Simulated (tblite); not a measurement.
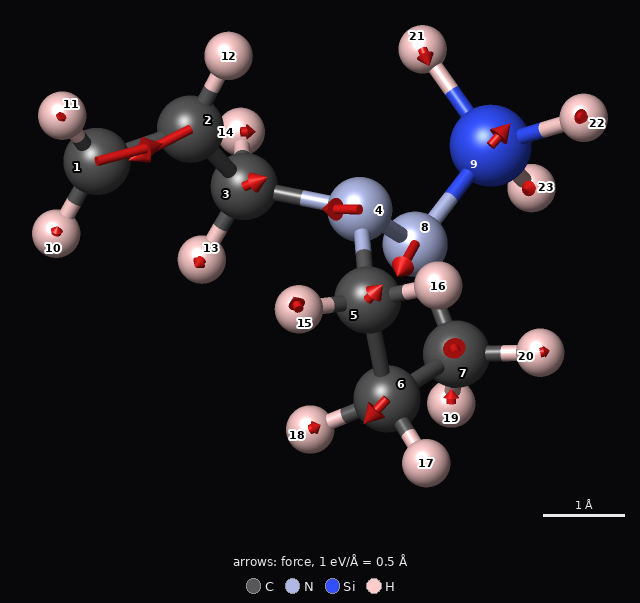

Starting geometry of C$_{6}$H$_{14}$N$_{2}$Si with the computed forces as red arrows. A ball-and-stick model, seen at a tilt.

Computed with GFN2-xTB geometry optimisation, gas phase (tblite). 

> What follows when this structure is relaxed?

It isn't relaxed: the largest force vector, on C1, is 1.85 eV/Å. The final displacements have little in common with the starting forces (cosine between the two patterns 0.05). Over 142 geometry steps the energy falls by 30.7 kJ/mol. H19 moves most after the best rigid fit: 1.34 Å. By element the largest moves are H 1.34 Å, C 0.59 Å, Si 0.47 Å, N 0.20 Å. Near-neighbour distances that change, for instance: N4–N8 1.491 → 1.417 Å, C3–N4 1.500 → 1.463 Å, C5–C6 1.510 → 1.545 Å, C1–C2 1.353 → 1.320 Å. Bond angles that change, for instance: N8–Si9–H22 109.3° → 116.5°, N8–Si9–H21 109.9° → 104.0°, H21–Si9–H23 109.1° → 113.8°. Among other motions, torsion angles change about C7–N8 by about 50°, C6–C7 by about 45°, N4–N8 by about 35°.
